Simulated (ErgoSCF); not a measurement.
**BH3F− (SMILES [BH3-]F): levels of theory compared**

We compute a comparison of 6 runs (HF/STO-3G, HF/3-21G, HF/def2-SVP, PBE0/3-21G, B3LYP/6-31G*, PBE0/def2-SVP) of BH3F−. 

Program for the calculation: ErgoSCF 3.8.

1 further run of the same task is left out (set aside as unsound or not needed).

## (1) Starting point

The species is BH3F− (5 atoms), meant as a singlet with charge -1. As SMILES, `[BH3-]F`. The coordinates come from a GFN2-xTB relaxation.

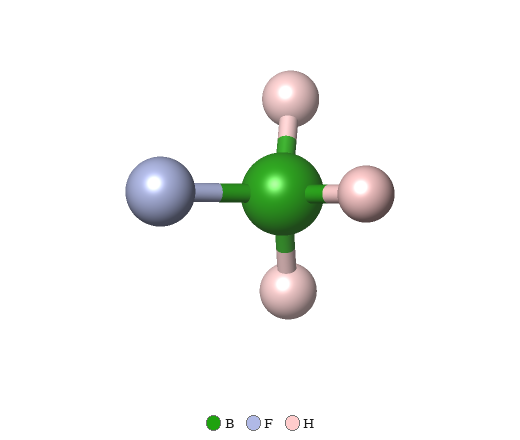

Viewed from a chosen angle; boron green, fluorine light blue, hydrogen pink.

## (2) The energy at HF/STO-3G (run 1)

The input, run.inp:

```
set_nthreads("env")
scf.use_diagonalization = 1
basis = "STO-3G"
scf.output_mulliken_pop = 1
scf.max_number_of_iterations = 120
charge = -1
tmpdir = "."
molecule_inline Angstrom
B     -0.035750     0.029280    -0.033890
F      0.855550    -0.717910     0.826970
H     -1.067340     0.264210     0.588100
H     -0.274560    -0.651290    -1.027540
H      0.522090     1.075700    -0.353640
EOF
run "HF"
```

The basis set STO-3G is read from a file made from the Basis Set Exchange's data (not shown).

On the command line:

```sh
$ ergo < run.inp
```

The log of the run:

```text
[...]
INSC SCF_general constructor, number of basis functions: 13
[...]
INSC Energy   1 =       -102.96188396369
[...]
INDE E_LUMO =          0.97694543171
[...]
INSC Energy   9 =       -124.04573788221  ( diff     -0.000000000000654 )
[...]
RESC CONVERGED after   9 iterations.
RESC FINAL ENERGY:       -124.04573788221
[...]
INSC SCF: dipole_moment_x [atomic units] =      -0.18389237
INSC SCF: dipole_moment_y [atomic units] =       0.15339073
INSC SCF: dipole_moment_z [atomic units] =      -0.17679595
[...]
```

It took 0.5 s on 1 thread of Arm Neoverse V2, shared host; peak memory 0.26 GiB.

## (3) A single-point energy at HF/3-21G (run 2)

The input, job.ego:

```
# BFH3, HF
set_nthreads(1)
molecule_inline Angstrom
B       -0.035750       0.029280      -0.033890
F        0.855550      -0.717910       0.826970
H       -1.067340       0.264210       0.588100
H       -0.274560      -0.651290      -1.027540
H        0.522090       1.075700      -0.353640
EOF
basis = "3-21G"
scf.max_number_of_iterations = 120
scf.use_diagonalization = 1
tmpdir = "."
scf.output_mulliken_pop = 1
charge = -1
run "HF"
```

The basis set 3-21G is read from a file made from the Basis Set Exchange's data (not shown).

On the command line:

```sh
$ ergo job.ego
```

The log of the run:

```text
[...]
INSC SCF_general constructor, number of basis functions: 24
[...]
INSC Energy   1 =        -76.14976650049
[...]
INDE E_LUMO =          0.52338697871
[...]
INSC Energy  15 =       -125.20732249138  ( diff     -0.000000000053973 )
[...]
RESC CONVERGED after  15 iterations.
RESC FINAL ENERGY:       -125.20732249138
[...]
INSC SCF: dipole_moment_x [atomic units] =      -0.29978369
INSC SCF: dipole_moment_y [atomic units] =       0.25024538
INSC SCF: dipole_moment_z [atomic units] =      -0.28832378
[...]
```

Wall time 0.66 s (1 thread of Arm Neoverse V2, shared host); peak memory 0.26 GiB.

## (4) The energy at HF/def2-SVP (run 3)

The input, run.inp:

```
# BFH3
set_nthreads("env")
molecule_inline
B     -0.06755771     0.05533118    -0.06404282
F      1.61675519    -1.35665328     1.56274681
H     -2.01698028     0.49928454     1.11134793
H     -0.51884320    -1.23075973    -1.94176918
H      0.98660711     2.03277839    -0.66828275
EOF
charge = -1
tmpdir = "."
scf.max_number_of_iterations = 120
basis = "def2-SVP"
scf.use_diagonalization = 1
scf.output_mulliken_pop = 1
run "HF"
```

The basis set def2-SVP is read from a file made from the Basis Set Exchange's data (not shown).

On the command line:

```sh
$ ergo run.inp
```

The log of the run:

```text
[...]
INSC SCF_general constructor, number of basis functions: 43
[...]
INSC Energy   1 =        -44.47276199682
[...]
INDE E_LUMO =          0.44990518046
[...]
INSC Energy  16 =       -125.79344705520  ( diff     -0.000000000005286 )
[...]
RESC CONVERGED after  16 iterations.
RESC FINAL ENERGY:       -125.79344705520
[...]
INSC SCF: dipole_moment_x [atomic units] =      -0.29970295
INSC SCF: dipole_moment_y [atomic units] =       0.25016746
INSC SCF: dipole_moment_z [atomic units] =      -0.28819177
[...]
```

Run time: 3.3 s. Hardware: 1 thread of Arm Neoverse V2, shared host; peak memory 0.26 GiB.

Runs 4 to 5 aren't shown in full; the table further down has their settings and results.

## (5) A single-point energy at PBE0/def2-SVP (run 6)

The input, molecule.xyz:

```xyz
5

B     -0.035750     0.029280    -0.033890
F      0.855550    -0.717910     0.826970
H     -1.067340     0.264210     0.588100
H     -0.274560    -0.651290    -1.027540
H      0.522090     1.075700    -0.353640
```

The input, job.ego:

```
set_nthreads("env")
XC.sparse_mode = 0
XC.radint = 1e-11
scf.output_mulliken_pop = 1
tmpdir = "."
scf.use_diagonalization = 1
scf.max_number_of_iterations = 120
charge = -1
basis = "def2-SVP"
XC.angint = 41
molecule "molecule.xyz"
run "PBE0"
```

The basis set def2-SVP is read from a file made from the Basis Set Exchange's data (not shown).

On the command line:

```sh
$ ergo < job.ego
```

The log of the run:

```text
[...]
INDF Weighted mixed functional:
[...]
INSC Energy   1 =        -48.26590767761
[...]
INDE E_LUMO =          0.33511970772
[...]
INSC Energy  22 =       -126.30710577443  ( diff     -0.000000000000966 )
[...]
RESC CONVERGED after  22 iterations.
RESC FINAL ENERGY:       -126.30710577443
[...]
INSC SCF: dipole_moment_x [atomic units] =      -0.24106429
INSC SCF: dipole_moment_y [atomic units] =       0.20133832
INSC SCF: dipole_moment_z [atomic units] =      -0.23188031
[...]
```

It took 6.6 s on 1 thread of Arm Neoverse V2, shared host; peak memory 0.26 GiB.

## (6) All runs side by side

| run | level | integration grid | radint | energy (Eh) | wall time |
| --- | --- | --- | --- | --- | --- |
| 1 | HF/STO-3G | – | – | -124.045738 | 0.5 s |
| 2 | HF/3-21G | – | – | -125.207322 | 0.66 s |
| 3 | HF/def2-SVP | – | – | -125.793447 | 3.3 s |
| 4 | PBE0/3-21G | Turbo | 1e-11 | -125.709133 | 1.6 s |
| 5 | B3LYP/6-31G* (spherical functions) | Turbo | 1e-11 | -126.536700 | 4.5 s |
| 6 | PBE0/def2-SVP | Turbo | 1e-11 | -126.307106 | 6.6 s |

## (7) Outcome

```
           quantity          value
run 6: total energy  -126.30711 Eh
```

What this shows: Totals of different functionals can't be ranked against each other. In run 1 the basis is minimal, so the values are rough. All runs together took 17 s, the longest 6.6 s.
